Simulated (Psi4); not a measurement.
**Energy and gradient calculation, with input and output: Si₂H₃F**

The run: energy and gradient calculation of Si₂H₃F, multiplicity 3, SMILES F[Si][SiH3]. Method and program: SVWN5/def2-SVP, UKS (Psi4 1.11).

The geometry comes from this level: GFN2-xTB.

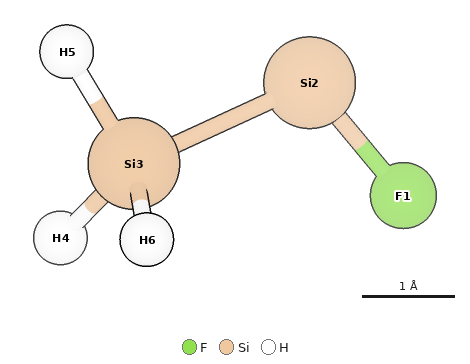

Figure 1. The structure (ball-and-stick view, seen at a tilt; atoms are numbered from 1 in the order of the input).

### Input file (job.dat)
```
memory 1600 mb

molecule m {
  0 3
  F      0.57750030    -4.28005960     2.37274012
  Si     2.23507357    -2.19280040     0.70373401
  Si    -0.33419807     1.02065998    -0.51547949
  H     -2.45076691     0.34007511    -2.18471237
  H      1.45756466     2.60171824    -1.90688484
  H     -1.48517356     2.51042557     1.53060257
  units bohr
  symmetry c1
  no_reorient
  no_com
}

set {
  basis                def2-SVP
  reference            uks
  puream               true
  e_convergence        1e-09
  d_convergence        1e-08
  scf_type             pk
  dft_radial_points    99
  dft_spherical_points 590
  maxiter              200
}

result, w = gradient("scf", dft_functional={"name": "SVWN5", "x_functionals": {"LDA_X": {}}, "c_functionals": {"LDA_C_VWN": {}}}, return_wfn=True)
oeprop(w, "LOWDIN_CHARGES", "QUADRUPOLE", "DIPOLE")
```

Hardware: 1 thread of Intel Xeon @ 2.50GHz (Skylake/Cascade Lake), 16 GiB of memory available, shared host.

Run as:
```bash
psi4 job.dat job.out -n 1
```

### Output
```
Psi4 1.11 release

gradient() will perform analytic gradient computation.

   => Loading Basis Set <=

    Name: DEF2-SVP
    Role: ORBITAL
    Keyword: BASIS

         ---------------------------------------------------------
                                   SCF
                              UKS Reference
                        1 Threads,   1525 MiB Core
         ---------------------------------------------------------

  ==> Geometry <==

    Molecular point group: c1
    Full point group: C1

    Geometry (in Bohr), charge = 0, multiplicity = 3:

       Center              X                  Y                   Z               Mass
    ------------   -----------------  -----------------  -----------------  -----------------
         F            0.577500300000    -4.280059600000     2.372740120000    18.998403162730
         SI           2.235073570000    -2.192800400000     0.703734010000    27.976926534650
         SI          -0.334198070000     1.020659980000    -0.515479490000    27.976926534650
         H           -2.450766910000     0.340075110000    -2.184712370000     1.007825032230
         H            1.457564660000     2.601718240000    -1.906884840000     1.007825032230
         H           -1.485173560000     2.510425570000     1.530602570000     1.007825032230

  Running in c1 symmetry.

  Rotational constants: A =      0.61678  B =      0.08180  C =      0.07396 [cm^-1]
  Rotational constants: A =  18490.71559  B =   2452.40081  C =   2217.36633 [MHz]
  Nuclear repulsion =  132.965292049810330

  Charge       = 0
  Multiplicity = 3
  Electrons    = 40
  Nalpha       = 21
  Nbeta        = 19

  ==> Algorithm <==

  SCF Algorithm Type is PK.
  DIIS enabled.
  MOM disabled.
  Fractional occupation disabled.
  Guess Type is SAD.
  Energy threshold   = 1.00e-09
  Density threshold  = 1.00e-08
  Integral threshold = 1.00e-12

  ==> Primary Basis <==

  Basis Set: DEF2-SVP
    Blend: DEF2-SVP
    Number of shells: 31
    Number of basis functions: 65
    Number of Cartesian functions: 68
    Spherical Harmonics?: true
    Max angular momentum: 2

  ==> DFT Potential <==

   => LibXC <=

    Version 7.1.2

   => Composite Functional: SVWN5 <=

    Slater exchange
    Vosko, Wilk & Nusair (VWN5)

    Deriv               =              1
    GGA                 =          FALSE
    Meta                =          FALSE

    Exchange Hybrid     =          FALSE
    MP2 Hybrid          =          FALSE

   => Exchange Functionals <=

    1.0000         XC_LDA_X

   => Correlation Functionals <=

    1.0000     XC_LDA_C_VWN

   => LibXC Density Thresholds  <==

    XC_LDA_C_VWN:  1.00E-15
    XC_LDA_X:  1.00E-15

   => Molecular Quadrature <=

    Radial Scheme          =       TREUTLER
    Pruning Scheme         =           NONE
    Nuclear Scheme         =       TREUTLER

    Blocking Scheme        =         OCTREE
    BS radius alpha        =              1
    Pruning alpha          =              1
    Radial Points          =             99
    Spherical Points       =            590
    Total Points           =         333118
    Total Blocks           =           2418
    Max Points             =            256
    Max Functions          =             64
    Weights Tolerance      =       1.00E-15

  ==> Integral Setup <==

  Using in-core PK algorithm.
   Calculation information:
      Number of atoms:                   6
      Number of AO shells:              31
      Number of primitives:             63
      Number of atomic orbitals:        68
      Number of basis functions:        65

      Integral cutoff                 1.00e-12
      Number of threads:                 1

  Performing in-core PK
  Using 4603170 doubles for integral storage.
  We computed 109280 shell quartets total.
  Whereas there are 123256 unique shell quartets.

  ==> DiskJK: Disk-Based J/K Matrices <==

    J tasked:                  Yes
    K tasked:                   No
    wK tasked:                  No
    Memory [MiB]:             1022
    Schwarz Cutoff:          1E-12

  Cached 100.0% of DFT collocation blocks in 0.119 [GiB].

  Minimum eigenvalue in the overlap matrix is 6.7553860234E-03.
  Reciprocal condition number of the overlap matrix is 1.5660919551E-03.
    Using symmetric orthogonalization.

  ==> Pre-Iterations <==

  SCF Guess: Superposition of Atomic Densities via on-the-fly atomic UHF (no occupation information).

   -------------------------
    Irrep   Nso     Nmo
   -------------------------
     A         65      65
   -------------------------
    Total      65      65
   -------------------------

  ==> Iterations <==

                        Total Energy        Delta E     RMS |[F,P]|

   @UKS iter SAD:  -676.98966423736852   -6.76990e+02   0.00000e+00
   @UKS iter   1:  -677.23085816625712   -2.41194e-01   6.40238e-03 DIIS/ADIIS
   @UKS iter   2:  -677.06260227338691    1.68256e-01   1.20473e-02 DIIS/ADIIS
   @UKS iter   3:  -677.31922095427899   -2.56619e-01   2.74387e-03 DIIS/ADIIS
   @UKS iter   4:  -677.33353382286612   -1.43129e-02   9.18225e-04 DIIS/ADIIS
   @UKS iter   5:  -677.33596031376487   -2.42649e-03   1.87344e-04 DIIS/ADIIS
   @UKS iter   6:  -677.33609523546795   -1.34922e-04   5.55648e-05 DIIS
   @UKS iter   7:  -677.33610797712504   -1.27417e-05   9.42427e-06 DIIS
   @UKS iter   8:  -677.33610830034536   -3.23220e-07   2.23678e-06 DIIS
   @UKS iter   9:  -677.33610831458020   -1.42348e-08   8.69203e-07 DIIS
   @UKS iter  10:  -677.33610831692863   -2.34843e-09   1.87039e-07 DIIS
   @UKS iter  11:  -677.33610831703800   -1.09367e-10   4.24606e-08 DIIS
   @UKS iter  12:  -677.33610831704607   -8.07177e-12   1.08291e-08 DIIS
   @UKS iter  13:  -677.33610831704766   -1.59162e-12   1.50245e-09 DIIS
  Energy and wave function converged.

  ==> Post-Iterations <==

   Electrons on quadrature grid:
      Nalpha   =   20.9999987343 ; deviation = -1.266e-06
      Nbeta    =   18.9999988769 ; deviation = -1.123e-06
      Ntotal   =   39.9999976112 ; deviation = -2.389e-06

   @Spin Contamination Metric:   1.292897343E-03
   @S^2 Expected:                2.000000000E+00
   @S^2 Observed:                2.001292897E+00
   @S   Expected:                1.000000000E+00
   @S   Observed:                1.000000000E+00

    Orbital Energies [Eh]
    ---------------------

    Alpha Occupied:

       1A    -65.149679     2A    -65.112446     3A    -24.086489
       4A     -5.069257     5A     -5.039173     6A     -3.515256
       7A     -3.513903     8A     -3.513166     9A     -3.484811
      10A     -3.482127    11A     -3.481793    12A     -1.043055
      13A     -0.533537    14A     -0.464703    15A     -0.381195
      16A     -0.375317    17A     -0.364519    18A     -0.326977
      19A     -0.325330    20A     -0.230399    21A     -0.158569

    Alpha Virtual:

      22A     -0.055539    23A      0.002811    24A      0.012968
      25A      0.032623    26A      0.041295    27A      0.140920
      28A      0.205448    29A      0.244175    30A      0.261434
      31A      0.265826    32A      0.286810    33A      0.306020
      34A      0.345538    35A      0.377944    36A      0.408772
      37A      0.418355    38A      0.466449    39A      0.467577
      40A      0.510461    41A      0.525004    42A      0.535120
      43A      0.613218    44A      0.633579    45A      0.849006
      46A      0.853579    47A      0.904932    48A      1.146234
      49A      1.158013    50A      1.183234    51A      1.297000
      52A      1.421859    53A      1.423601    54A      1.579413
      55A      1.600218    56A      1.646024    57A      1.670315
      58A      1.921267    59A      2.099075    60A      2.126920
      61A      2.974304    62A      2.976371    63A      3.029001
      64A      3.034129    65A      3.340355

    Beta Occupied:

       1A    -65.144489     2A    -65.111369     3A    -24.081238
       4A     -5.062713     5A     -5.037762     6A     -3.509101
       7A     -3.506417     8A     -3.503192     9A     -3.482108
      10A     -3.480972    11A     -3.480637    12A     -1.033977
      13A     -0.518164    14A     -0.450927    15A     -0.368955
      16A     -0.362172    17A     -0.344690    18A     -0.319227
      19A     -0.315366

    Beta Virtual:

      20A     -0.183063    21A     -0.111756    22A     -0.033494
      23A      0.019977    24A      0.032400    25A      0.048573
      26A      0.053224    27A      0.165834    28A      0.223635
      29A      0.267816    30A      0.269938    31A      0.271344
      32A      0.313546    33A      0.329156    34A      0.382680
      35A      0.403371    36A      0.438940    37A      0.455752
      38A      0.480092    39A      0.480288    40A      0.529111
      41A      0.553641    42A      0.574221    43A      0.635920
      44A      0.661562    45A      0.856490    46A      0.864120
      47A      0.927830    48A      1.152768    49A      1.168253
      50A      1.193066    51A      1.301616    52A      1.428475
      53A      1.430399    54A      1.586321    55A      1.608148
      56A      1.650476    57A      1.677474    58A      1.926853
      59A      2.107713    60A      2.130971    61A      2.984090
      62A      2.986138    63A      3.037520    64A      3.042216
      65A      3.349507

    Final Occupation by Irrep:
              A
    DOCC [    19 ]
    SOCC [     2 ]
    NA   [    21 ]
    NB   [    19 ]

  @UKS Final Energy:  -677.33610831704766

   => Energetics <=

    Nuclear Repulsion Energy =            132.9652920498103299
    One-Electron Energy =               -1207.6271954901776553
    Two-Electron Energy =                 447.6648210813492597
    DFT Exchange-Correlation Energy =     -50.3390259580296870
    Empirical Dispersion Energy =           0.0000000000000000
    VV10 Nonlocal Energy =                  0.0000000000000000
    Total Energy =                       -677.3361083170476604

  UHF NO Occupations:
  HONO-2 :   19  A 1.9996650
  HONO-1 :   20  A 1.0000000
  HONO-0 :   21  A 1.0000000
  LUNO+0 :   22  A 0.0003350
  LUNO+1 :   23  A 0.0001178
  LUNO+2 :   24  A 0.0000664
  LUNO+3 :   25  A 0.0000632

Computation Completed

Properties will be evaluated at   0.000000,   0.000000,   0.000000 [a0]

Properties computed using the SCF density matrix

 Multipole Moments:

 ------------------------------------------------------------------------------------
     Multipole            Electronic (a.u.)      Nuclear  (a.u.)        Total (a.u.)
 ------------------------------------------------------------------------------------

 L = 1.  Multiply by 2.5417464519 to convert [e a0] to [Debye]
 Dipole X            :        -29.1757941           29.3313839            0.1555898
 Dipole Y            :         49.8826710          -49.4782834            0.4043877
 Dipole Z            :        -21.7089624           21.4292297           -0.2797327
 Magnitude           :                                                    0.5157402

 ------------------------------------------------------------------------------------

	total time  =         10 seconds =       0.17 minutes

         ------------------------------------------------------------
                                   SCF GRAD
         ------------------------------------------------------------

  ==> Geometry <==

    Molecular point group: c1
    Full point group: C1

    Geometry (in Bohr), charge = 0, multiplicity = 3:

       Center              X                  Y                   Z               Mass
    ------------   -----------------  -----------------  -----------------  -----------------
         F            0.577500300000    -4.280059600000     2.372740120000    18.998403162730
         SI           2.235073570000    -2.192800400000     0.703734010000    27.976926534650
         SI          -0.334198070000     1.020659980000    -0.515479490000    27.976926534650
         H           -2.450766910000     0.340075110000    -2.184712370000     1.007825032230
         H            1.457564660000     2.601718240000    -1.906884840000     1.007825032230
         H           -1.485173560000     2.510425570000     1.530602570000     1.007825032230

  Nuclear repulsion =  132.965292049810330

  ==> Basis Set <==

  Basis Set: DEF2-SVP
    Blend: DEF2-SVP
    Number of shells: 31
    Number of basis functions: 65
    Number of Cartesian functions: 68
    Spherical Harmonics?: true
    Max angular momentum: 2

  ==> DirectJKGrad: Integral-Direct SCF Gradients <==

    Gradient:                    1
    J tasked:                  Yes
    K tasked:                   No
    wK tasked:                  No
    Integrals threads:           1
    Schwarz Cutoff:          1E-12

  ==> DFT Potential <==

   => LibXC <=

    Version 7.1.2

   => Composite Functional: SVWN5 <=

    Slater exchange
    Vosko, Wilk & Nusair (VWN5)

    Deriv               =              1
    GGA                 =          FALSE
    Meta                =          FALSE

    Exchange Hybrid     =          FALSE
    MP2 Hybrid          =          FALSE

   => Exchange Functionals <=

    1.0000         XC_LDA_X

   => Correlation Functionals <=

    1.0000     XC_LDA_C_VWN

   => LibXC Density Thresholds  <==

    XC_LDA_C_VWN:  1.00E-15
    XC_LDA_X:  1.00E-15

   => Molecular Quadrature <=

    Radial Scheme          =       TREUTLER
    Pruning Scheme         =           NONE
    Nuclear Scheme         =       TREUTLER

    Blocking Scheme        =         OCTREE
    BS radius alpha        =              1
    Pruning alpha          =              1
    Radial Points          =             99
    Spherical Points       =            590
    Total Points           =         333118
    Total Blocks           =           2418
    Max Points             =            256
    Max Functions          =             64
    Weights Tolerance      =       1.00E-15

  -Total Gradient:
     Atom            X                  Y                   Z
    ------   -----------------  -----------------  -----------------
       1       -0.010270142732    -0.007132971444     0.006927618521
       2        0.007424030599     0.017605005195    -0.012314088189
       3        0.000647370112    -0.002173653660     0.001048847788
       4        0.009015314054     0.007119994719     0.009226455613
       5       -0.009996161031    -0.009528278467     0.008163995268
       6        0.003194091030    -0.005946789551    -0.013023144440

	total time  =          2 seconds =       0.03 minutes

Properties will be evaluated at   0.000000,   0.000000,   0.000000 [a0]
OEProp: No title given, name of density matrix used for the following properties is 'SCF alpha density'

 Multipole Moments:

 ------------------------------------------------------------------------------------
     Multipole            Electronic (a.u.)      Nuclear  (a.u.)        Total (a.u.)
 ------------------------------------------------------------------------------------

 L = 1.  Multiply by 2.5417464519 to convert [e a0] to [Debye]
 Dipole X            :        -29.1757941           29.3313839            0.1555898
 Dipole Y            :         49.8826710          -49.4782834            0.4043877
 Dipole Z            :        -21.7089624           21.4292297           -0.2797327
 Magnitude           :                                                    0.5157402

 L = 2.  Multiply by 1.3450342976 to convert [e a0^2] to [Debye ang]
 Quadrupole XX       :       -108.3522163           84.8394440          -23.5127722
 Quadrupole XY       :         95.6887033          -96.4057307           -0.7170274
 Quadrupole XZ       :        -37.0945324           37.0662991           -0.0282334
 Quadrupole YY       :       -286.6493904          259.9587025          -26.6906879
 Quadrupole YZ       :        123.2811243         -122.2307868            1.0503375
 Quadrupole ZZ       :        -97.9160950           72.0744325          -25.8416625
 Traceless XX        :         55.9536843          -54.1180823            1.8356020
 Traceless YY        :       -122.3434898          121.0011761           -1.3423137
 Traceless ZZ        :         66.3898055          -66.8830938           -0.4932883

 ------------------------------------------------------------------------------------
  Lowdin Charges: (a.u.)
   Center  Symbol    Alpha    Beta     Spin     Total
       1     F     4.65841  4.51894  0.13947 -0.17735
       2    SI     7.68266  6.15479  1.52787  0.16254
       3    SI     7.04557  6.79388  0.25169  0.16055
       4     H     0.54645  0.50378  0.04267 -0.05023
       5     H     0.52060  0.52484 -0.00424 -0.04544
       6     H     0.54630  0.50376  0.04253 -0.05006

  Total alpha = 21.00000, Total beta = 19.00000, Total charge = -0.00000

    Psi4 run time: 0:00:12.36
```

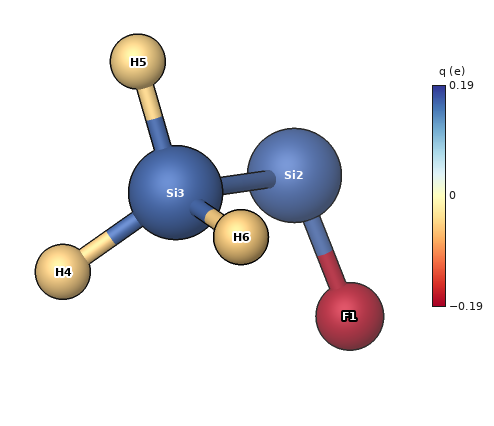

Figure 2. Löwdin charges, as the colour of each atom (ball-and-stick view, seen at a tilt; atoms are numbered from 1 in the order of the input). By element: F −0.18, Si +0.16 and H −0.05 e.

### Summary

```csv
quantity,value
outcome,converged
total energy,−677.336108 hartree
basis functions,65
largest force,1.169 eV/Å
⟨S²⟩,2.001
dipole moment,1.31 D
wall time,14 s
peak memory,0.38 GiB
```
